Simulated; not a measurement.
System: SiC, space group P6_3mc (No. 186) (cell built by us, not taken from a database).

Input file:
```
crystal:
  lattice:
    - [3.136863364, 0.0, 0.0]
    - [-1.568431682, 2.7166033614, 0.0]
    - [0.0, 0.0, 5.0321377631]
  atoms:
    - { symbol: Si, position: [0.3333333333, 0.6666666667, -0.0014138072] }
    - { symbol: Si, position: [0.6666666667, 0.3333333333, 0.4985861928] }
    - { symbol: C, position: [0.3333333333, 0.6666666667, 0.3764138072] }
    - { symbol: C, position: [0.6666666667, 0.3333333333, 0.8764138072] }
kpoints:
  mp_grid: { grid: [9, 9, 4] }
hamiltonian:
  xc: r2scan
scf:
  occupations: { method: fixed }
dielectric: {}
```

Command:
```bash
dft run input.yaml --threads 2 --pin off --max-ram 20275MiB --backend cpu --events-out ev --progress --plain --runs-dir out
```

How it was computed, with an electronic-structure code: Born effective charges by linear response at the zone centre, in units of the proton charge, Cartesian axes of the given cell; DFT, r2SCAN, plane waves, PAW. Level: r2SCAN, no spin polarisation.

periodic directions 3; potentials PAW; wave cutoff 500 eV; k mesh 9×9×4.

Describe the result: the mean Born effective charge of each atom. The cases: Si 1; Si 2; C 1; C 2.

All are equal in size, 2.73 e, and the charges add up to 0.00 e. Si 1, Si 2, C 1 and C 2 are equally anisotropic; for Si 1: its diagonal components run from 2.66 to 2.86 e. The Born charge xx, in e, is 2.663 for Si 1, 2.663 for Si 2, −2.663 for C 1 and −2.663 for C 2. The Born charge zz, in e, is 2.863 for Si 1, 2.863 for Si 2, −2.863 for C 1 and −2.863 for C 2.

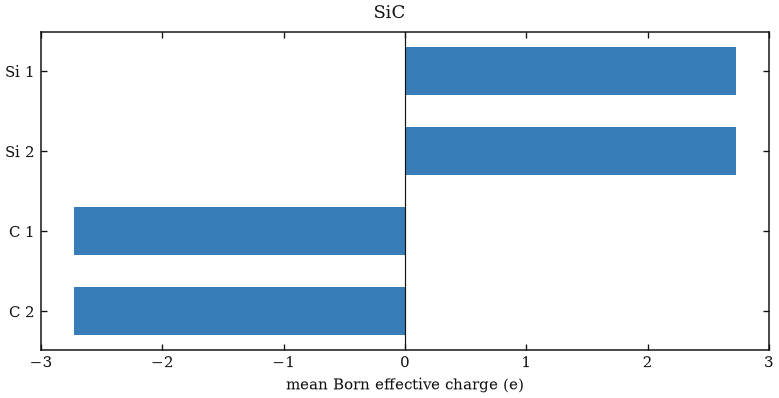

Timing: the run behind this (4 atoms in its input) took 41 s of wall time on 2 threads of AMD EPYC 7R13 (Zen 3), with a peak memory of 1.1 GiB. The host was shared, and the program was a development build.
